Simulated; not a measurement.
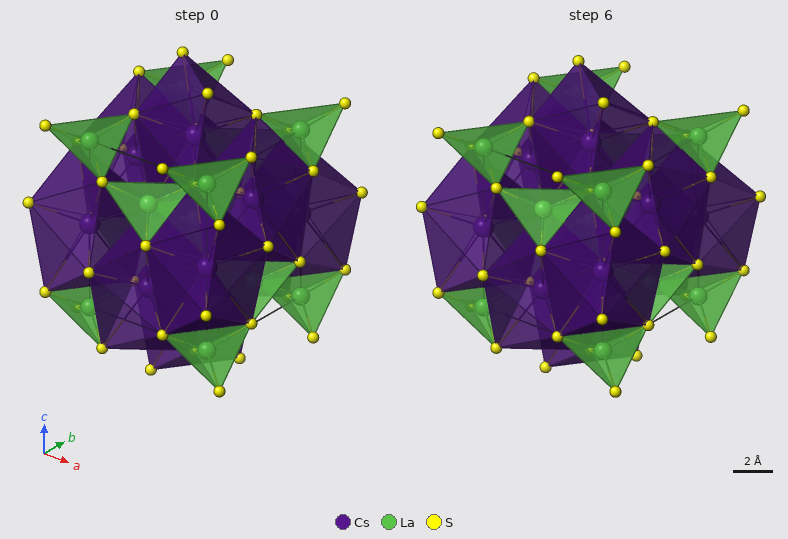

The structure of solid CsLaS2 (built on the GaCuS2-122 type type) before (left) and after (right) a relaxation, at one scale.

Style: polyhedral. Shown: the conventional cell (2 times the calculation's cell), from a free direction. Lengths and directions refer to the drawn axes.

Method: DFT, r2SCAN+rVV10, plane waves, PAW. Set-up: plane-wave cutoff 500 eV; k-point mesh 4 × 4 × 4; occupations fermi dirac; smearing width 0.03 eV; no spin polarisation; cell and atoms relaxed; force threshold 0.01 eV/Å; at most 120 steps.

### Describe what moved and what it gained.

After 5 accepted moves (6 points after the start) the energy has fallen by 4.2 meV per atom. Largest force component: 0.13 eV/Å at the start, under 0.0001 eV/Å at the end. Pressure: 0.77 GPa at the start and 0.01 GPa at the end. The SCF was repeated once at an unchanged geometry on a basis and grid sized afresh for the cell, which shifted the energy by less than 0.05 meV per atom at most. The largest moves relative to the cell, 0.014 Å, are those of S atoms. Cs and La stay in place. Cell: a = b 7.895 → 8.027 Å (+1.7 %), c 9.855 → 9.460 Å (−4.0 %). Volume −0.8 %. Some distances before and after: Cs–S 4.422 → 4.326 Å, Cs–S 3.440 → 3.463 Å, La–S 2.722 → 2.744 Å. Among the angles between lasting bonds that change: S–La–S 126.2° → 129.0°, Cs–S–La 129.5° → 131.9°, S–Cs–S 138.0° → 140.1°. The space group stays I-42d (No. 122).

The r2SCAN+rVV10 relaxation behind this (8 atoms in its input) took 4.1 min of wall time on 4 threads of Intel Xeon at 2.5 GHz (Skylake/Cascade Lake), with a peak memory of 1.8 GiB. Command: `dft run input.yaml --threads 4 --pin off --max-ram 4608MiB --backend cpu --events-out ev --progress --plain --runs-dir out`. The host was shared with other jobs. The program was a development build.
